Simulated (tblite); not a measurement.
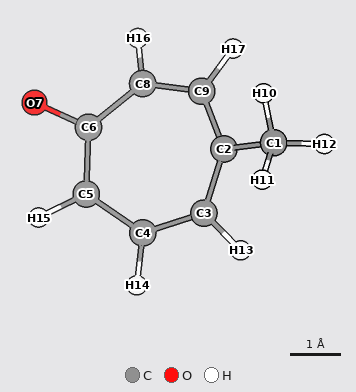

C$_{8}$H$_{8}$O, before the relaxation. The picture is a ball-and-stick view, seen at a tilt.

The calculation used tblite, GFN2-xTB geometry optimisation, gas phase.

```xyz
17

C     2.4199    0.2864    0.1850
C     0.9614    0.1812   -0.1840
C     0.5153   -1.0846   -0.5720
C    -0.7680   -1.6150   -0.4150
C    -1.8651   -1.0491    0.2562
C    -2.0826    0.3187    0.3522
O    -3.2150    0.6512    0.7892
C    -1.2012    1.3745    0.0479
C     0.1923    1.3261   -0.0829
H     2.4828    1.1111    0.9498
H     2.7413   -0.6333    0.7436
H     3.0507    0.5362   -0.6597
H     1.2464   -1.6864   -1.0663
H    -0.9493   -2.6108   -0.8289
H    -2.5882   -1.7103    0.6994
H    -1.6685    2.3531   -0.1106
H     0.7207    2.2631   -0.1136
```

**Where does the relaxation end?**

H11 moves most after the best rigid fit: 0.99 Å. By element the largest moves are H 0.99 Å, O 0.57 Å, C 0.42 Å. Some distances before and after: C5–C6 1.388 → 1.457 Å, C4–C5 1.405 → 1.351 Å, C6–C8 1.409 → 1.461 Å, C8–C9 1.400 → 1.349 Å. Among the angles between lasting bonds that change: C5–C6–C8 128.7° → 121.1°, C4–C5–C6 123.5° → 131.0°, C6–C5–H15 118.2° → 111.6°. Among other motions, torsion angles change about C1–C2 by about 30°, C2–C3 by about 30°, C4–C5 by about 30°. Over 82 geometry steps the energy falls by 92.7 kJ/mol.

History of the run:

| step | E − E(0), kJ/mol |
| --- | --- |
| 0 | 0.00 |
| 1 | -32.05 |
| 2 | -41.39 |
| 3 | -46.21 |
| 4 | -50.86 |
| 5 | -52.64 |
| 6 | -54.68 |
| 7 | -56.38 |
| 8 | -58.74 |
| 9 | -61.35 |
| 10 | -64.13 |
| 14 | -73.13 |
| 18 | -83.45 |
| 21 | -85.92 |
| 25 | -89.00 |
| 29 | -90.18 |
| 33 | -90.57 |
| 37 | -90.67 |
| 40 | -90.76 |
| 44 | -90.83 |
| 48 | -91.02 |
| 52 | -91.35 |
| 55 | -91.58 |
| 59 | -91.79 |
| 63 | -92.25 |
| 67 | -92.55 |
| 71 | -92.66 |
| 74 | -92.69 |
| 78 | -92.70 |
| 82 | -92.72 |

Final geometry:

```xyz
17

C     2.4691    0.3765   -0.0815
C     0.9948    0.1001   -0.0392
C     0.5551   -1.1816   -0.1659
C    -0.7741   -1.6780   -0.1558
C    -1.9492   -1.0246   -0.0192
C    -2.2395    0.3922    0.1609
O    -3.4036    0.7647    0.2633
C    -1.1654    1.3812    0.2193
C     0.1751    1.2570    0.1361
H     2.7837    0.8720    0.8365
H     3.0454   -0.5372   -0.1979
H     2.7012    1.0425   -0.9124
H     1.3157   -1.9425   -0.2961
H    -0.8396   -2.7536   -0.2802
H    -2.8560   -1.6182   -0.0455
H    -1.5609    2.3820    0.3546
H     0.7413    2.1796    0.2131
```

The end point in the same view:

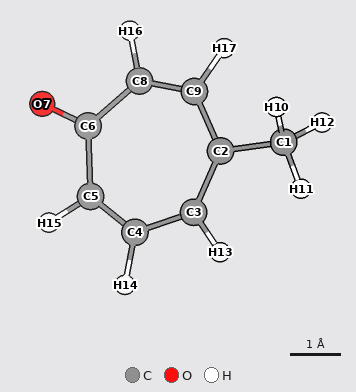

The GFN2-xTB geometry optimisation behind this (17 atoms in its input) needed 0.39 s (wall time) on one thread of Intel Xeon 6975P-C, with a peak memory of 0.18 GiB. The host was shared with other jobs, which can slow a run.
